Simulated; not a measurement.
## GW calculation, with input and output: BAs

BAs (2 atoms in the cell), computed with DFT, PBE, plane waves, PAW, no spin polarisation.

The structure was built on a prototype by a generator. The geometry comes from this level: r2SCAN. It belongs to a series of runs on one base structure; here: G0W0 settings. Figures and captions count atoms from 1; the log counts them from 0 in places.

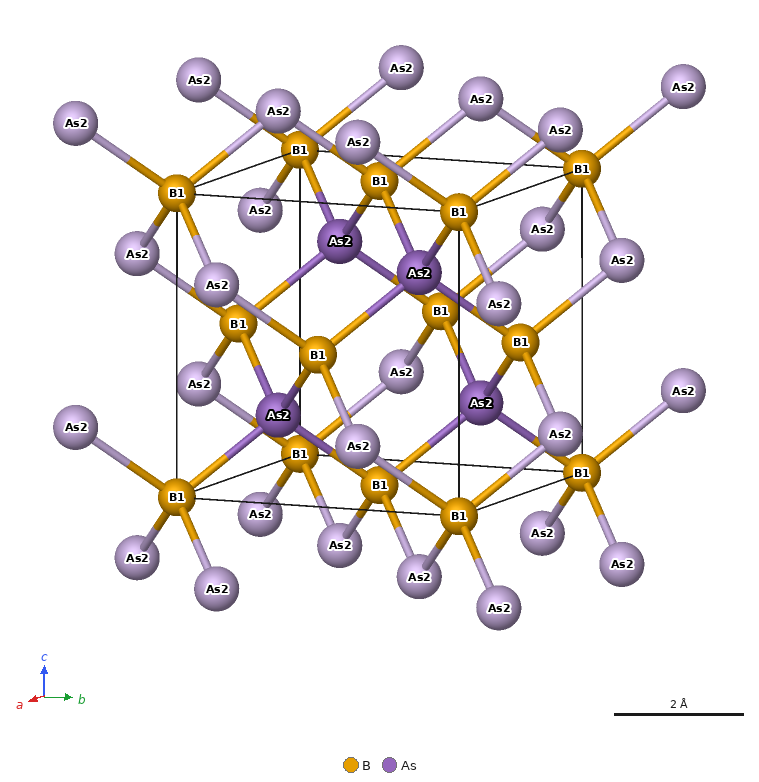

**Figure 1.** The input geometry (ball-and-stick view of the cell 4 times as large as that of the calculation, set on its symmetry axes, seen slightly off an axis; neighbours outside the cell are drawn fainter; atoms are numbered from 1 in the order of the input). Near neighbours in the crystal (not all of them lie inside the picture): B has 4 As at 2.07 Å; As has 4 B at 2.07 Å.

### The input
```yaml
crystal:
  lattice:
    - [0.0, 2.3918676044, 2.3918676044]
    - [2.3918676044, 0.0, 2.3918676044]
    - [2.3918676044, 2.3918676044, 0.0]
  atoms:
    - { symbol: B, position: [0.0, 0.0, 0.0] }
    - { symbol: As, position: [0.25, 0.25, 0.25] }
kpoints:
  mp_grid: { grid: [4, 4, 4] }
hamiltonian:
  xc: pbe
scf:
  occupations: { method: fixed }
gw:
  n_empty_bands: 120
  ecut_chi: 150
  qp_bands: [v1, c1]
  qp_kpoints: band_edges
  screening: { model: contour_deformation }
```

Machine: 4 threads of an x86-64 CPU, shared host.

Launch command:
```bash
dft run input.yaml --threads 4 --pin off --max-ram 3686MiB --backend cpu --events-out ev --progress --plain --runs-dir out
```

### What the program printed
```
Engine: dft, x86_64-unknown-linux-gnu
Pseudopotentials: kind: paw
Pseudopotential: B, paw, valence charge 3, recommended cutoff 420 eV (normal), B.paw
Pseudopotential: As, paw, valence charge 15, recommended cutoff 420 eV (normal), As.paw
Functional definition: PBE
  parameter kappa = 0.804
  parameter beta = 0.06672455060314922
  exchange = pbe_x(kappa = kappa, mu = beta*pi^2/3)
  correlation = pbe_c(beta = beta)
Crystal: 2 atoms, lattice volume = 27.368 Å³
Basis set: ecut = 420 eV, 531 PW (Γ)
Bands: 13, of which v1, the nominal top of the filled ones, is band 9 counted from 1 (8 counted from 0)
Symmetry: 24 space group operations
Space group: F-43m (ITA 216), of the structure as read, at distance tolerance 3.0e-5 Å
k-points: 8 of 64 (time reversal used)
Non-local potential: B, projectors of the file, l = 0: 2, l = 1: 2, l = 2: 1
Non-local potential: As, projectors of the file, l = 0: 2, l = 1: 2, l = 2: 3, l = 3: 1
PAW form: soft (Blöchl's): semilocal exchange-correlation on the pseudo side does not see the compensation charge
PAW one-centre angular grid: B, 110 points (default); XC on 64 Gauss nodes
PAW one-centre angular grid: As, 590 points (default); XC on 64 Gauss nodes
Initial density: superposition of atomic densities (neutral atoms: chi_scale 0, normalization atom), corrected by the library's trained network
Initial wavefunctions: pseudopotential atomic-orbital guess
Functional: x = pbe(κ = 0.804, μ = 0.2195149727645171), c = pbe(β = 0.06672455060314922)
SCF iter   1: F=—  HF=-5011.924699 eV  |F-HF|=—  |Δ(HF+E_count)|=         —  Δρ=2.43e-3  dr2=1.94e-3  ethr=1.77e-3  ⟨swp⟩=4.4  Hψ=513  notcnv=0  defer=12
preconditioner: auto → none  [insulator: Δε(μ)=1.448 eV  Ē_g=12.283 eV  n_scr=8 (ndim 8)  ℏωp=20.1 eV  f_vac=0.001  ε∞_Penn≈3.7]
SCF iter   2: F=—  HF=-5011.924226 eV  |F-HF|=—  |Δ(HF+E_count)|=   4.72e-4  Δρ=1.01e-3  dr2=2.72e-4  ethr=1.08e-5  ⟨swp⟩=2.0  Hψ=195  notcnv=0  defer=13
SCF iter   3: F=—  HF=-5011.924257 eV  |F-HF|=—  |Δ(HF+E_count)|=   3.06e-5  Δρ=1.53e-4  dr2=4.94e-6  ethr=1.51e-6  ⟨swp⟩=2.9  Hψ=188  notcnv=0  defer=13
SCF iter   4: F=—  HF=-5011.924259 eV  |F-HF|=—  |Δ(HF+E_count)|=   1.53e-6  Δρ=6.81e-5  dr2=8.68e-7  ethr=2.74e-8  ⟨swp⟩=2.0  Hψ=176  notcnv=0
SCF iter   5: F=—  HF=-5011.924259 eV  |F-HF|=—  |Δ(HF+E_count)|=   6.44e-7  Δρ=2.60e-5  dr2=1.30e-7  ethr=4.82e-9  ⟨swp⟩=3.0  Hψ=178  notcnv=0
SCF iter   6: F=-5011.924259 eV  HF=-5011.924259 eV  |F-HF|=7.67e-9  |Δ(HF+E_count)|=   1.26e-7  Δρ=5.16e-6  dr2=4.29e-9  ethr=5.56e-10  ⟨swp⟩=4.0  Hψ=389  notcnv=0
SCF 1 converged in 6 iterations: F = -5011.924259 eV  dr2 = 4.29e-9
  greatest PAW one-centre occupation: 0.999 electrons in one spin orbital (limit 2), on the As atom at site 1 (counted from 0), in its partial waves of l = 2
```

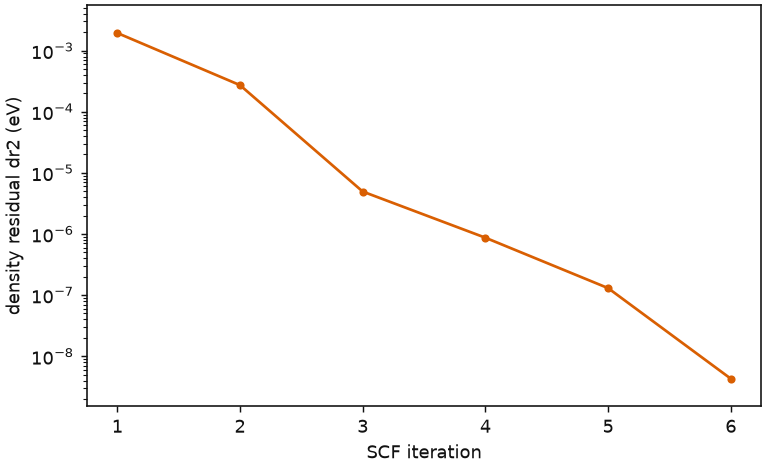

**Figure 2.** Convergence of the self-consistent field: density residual dr2 against the SCF iteration. The residual falls at every step.

```
NSCF: frozen V_eff on 8 k-points
G₀W₀ screening: q 1/8
G₀W₀ screening: q 2/8 (q-point 5)
G₀W₀ screening: q 3/8 (q-point 6)
G₀W₀ screening: q 4/8 (q-point 2)
G₀W₀ screening: q 5/8 (q-point 4)
G₀W₀ screening: q 6/8 (q-point 8)
G₀W₀ screening: q 7/8 (q-point 3)
G₀W₀ screening: q 8/8 (q-point 7)
G₀W₀ self-energy: k 1/5
G₀W₀ self-energy: k 2/5
G₀W₀ self-energy: k 3/5
G₀W₀ self-energy: k 4/5
G₀W₀ self-energy: k 5/5
NSCF: frozen V_eff on 1 k-points
SCF converged after 6 iterations
Free energy (F): -5011.924259 eV
Harris-Foulkes:  -5011.924259 eV  (|F-HF|=7.67e-9)
Internal energy: -5011.924259 eV  (E = F + TS)
E sigma→0 (E₀):  -5011.924259 eV
Fermi energy:    11.097532 eV
--- Per-component energies (eV) ---
  E_band       = -210.415636
  E_kinetic    = 152.651860
  E_local      = -1698.657513  (includes V_loc(G=0)·N_el)
  E_nonlocal   = -657.989614
  E_hartree    = 942.231824
  E_xc         = -111.393671
  E_vxc        = -117.619599  (∫ρ·V_xc dr)
  E_paw        = -1915.421942  (= ΣΔE_a)
  E_vpaw       = 226.734365  (= ΣTr[D̂ρ^β])
  E_aug_tail   = 0.000007  (compensation charges beyond the density's cutoff)
  E_ewald      = -1723.345211
  E_smearing   = -0.000000  (= −TS)
  E_closure    = -0.000000  (closes the sum)
  Σ components = -5011.924259   (vs F -5011.924259, Δ=0.00e0)
--- Band table (eV; the first three rows and the last of 8) ---
  k-point 0: bands = ["-24.7001", "-24.7001", "-24.7001", "-24.6786", "-24.6786", "-4.2791", "11.0975", "11.0975", "11.0975", "14.3567", "14.3567", "14.3567", "15.7207"]
  k-point 1: bands = ["-24.6985", "-24.6966", "-24.6966", "-24.6779", "-24.6779", "-3.2811", "6.1680", "9.9509", "9.9509", "14.1343", "15.7336", "15.7336", "18.9729"]
  k-point 2: bands = ["-24.6969", "-24.6944", "-24.6944", "-24.6759", "-24.6759", "-1.4224", "2.3385", "9.2805", "9.2805", "13.7576", "15.8690", "15.8690", "19.9665"]
  k-point 7: bands = ["-24.6967", "-24.6930", "-24.6847", "-24.6812", "-24.6755", "0.0399", "3.0601", "5.6276", "5.9243", "16.3544", "17.0133", "17.8896", "18.1040"]
--- G₀W₀: contour deformation, 7 samples at zero and on the imaginary axis and 2 off it, 64 q-points, 120 empty bands' worth ---
  eigenvalues of the whole cell's RPA ε∞ on this k-mesh (on a slab, of 1 + 4πα/V) = 14.2036, 14.2036, 14.2036; static W/v taken at q = 0 is 0.070405
  bands read: the sum over 129 bands ends inside a degenerate multiplet in 1 slot, whose members it reads at an even weight; the widest, k=0: bands 129 to 130 (counted from 1) at 1/2 each
  gw.qp_kpoints: band_edges: 5 of 8 stored k-points solved, in 1 pass; an edge of the gap read off the rows below is read off those points alone
    valence top: of the k-points left out ik 5 came nearest to being solved in a further pass, in band 9 (counted from 1, as in the quasiparticle table): it holds the edge there only if its correction is more favourable than any solved in that band by at least 1.963 eV; those differ by 0.170 eV
    conduction bottom: of the k-points left out ik 4 came nearest to being solved in a further pass, in band 10 (counted from 1, as in the quasiparticle table): it holds the edge there only if its correction is more favourable than any solved in that band by at least 0.957 eV; those differ by 0.276 eV
    ik  band        ε_KS         Σx   Σc(E_QP)       V_xc       Z   E_QP_lin       E_QP  E_QP is
     0     9     11.0975   -16.7542     1.1537   -15.0439  0.7932    10.5390    10.5409  root
     0    10     14.3567    -8.9525    -4.5851   -13.7800  0.7935    14.5998    14.5992  root
     1     9      9.9509   -16.7038     1.4674   -14.6380  0.7887     9.3498     9.3526  root
     1    10     14.1343    -9.5435    -4.8468   -14.6386  0.7879    14.3832    14.3826  root
     2     9      9.2805   -16.9558     1.7793   -14.5321  0.7842     8.6322     8.6361  root
     2    10     13.7576    -9.8149    -4.7955   -14.8366  0.7901    13.9843    13.9838  root
     3     9      8.4017   -16.6582     1.9794   -14.0122  0.7790     7.7292     7.7351  root
     3    10     12.7483    -8.2261    -4.2857   -12.6103  0.8010    12.8467    12.8466  root
     6     9      7.0305   -16.9841     2.5691   -13.6880  0.7639     6.2970     6.3036  root
     6    10     12.5252    -7.7479    -4.2757   -11.9957  0.8035    12.4973    12.4973  root
```

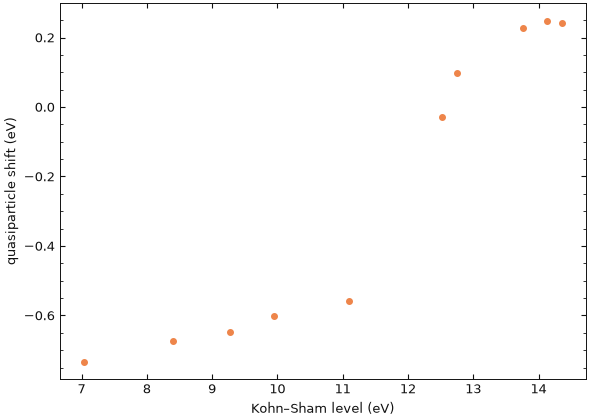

**Figure 3.** Quasiparticle corrections (linearised) against the Kohn–Sham levels, for the bands and k-points computed. On this mesh the gap goes from 1.43 to 1.96 eV.

### Results in brief

```csv
quantity,value
outcome,converged
space group (tolerance 0.01 Å),F-43m (216)
electrons treated,18
free energy,−5011.9243 eV
Fermi energy,11.098 eV
gap on the k-point mesh,1.43 eV
quasiparticle gap on the mesh,1.96 eV
wall time,34 s (CPU time 29 s)
peak memory,0.45 GiB
```

Settings chosen away from the usual ones: G0W0 settings. The GW levels are not extrapolated in basis or mesh.
